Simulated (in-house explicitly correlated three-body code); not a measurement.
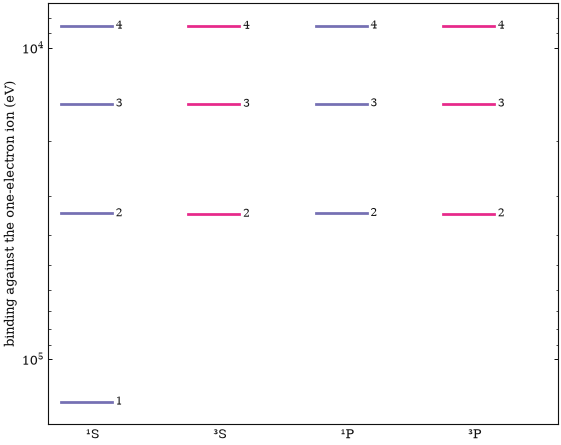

Two electrons around a point charge Z = 101 (Md⁹⁹⁺). Computed variationally in 260 exponentially correlated functions with an in-house code, non-relativistic, converged to about 10⁻⁸ of the energy. The plot shows the bound S and P states that converged, by term and principal number n, on a logarithmic scale of binding.

Describe the level scheme.

Answer. The ground state is bound by 137.1 keV. The n = 2 states drawn run, from the deepest, 2 ³S (34.18 keV), 2 ³P (34.08 keV), 2 ¹S (34.06 keV), 2 ¹P (33.99 keV). Exchange puts 2 ³S below 2 ¹S by 118.8 eV and 2 ³P below 2 ¹P by 91.6 eV. Quantum defects n − (Z − 1)/√(2 E(binding)): 2 ³S 0.005, 2 ³P 0.002, 2 ¹S 0.001, 2 ¹P −0.001.

Time and hardware: the calculation behind this needed 68 s on one thread of Arm Neoverse N1. The host was shared with other jobs.
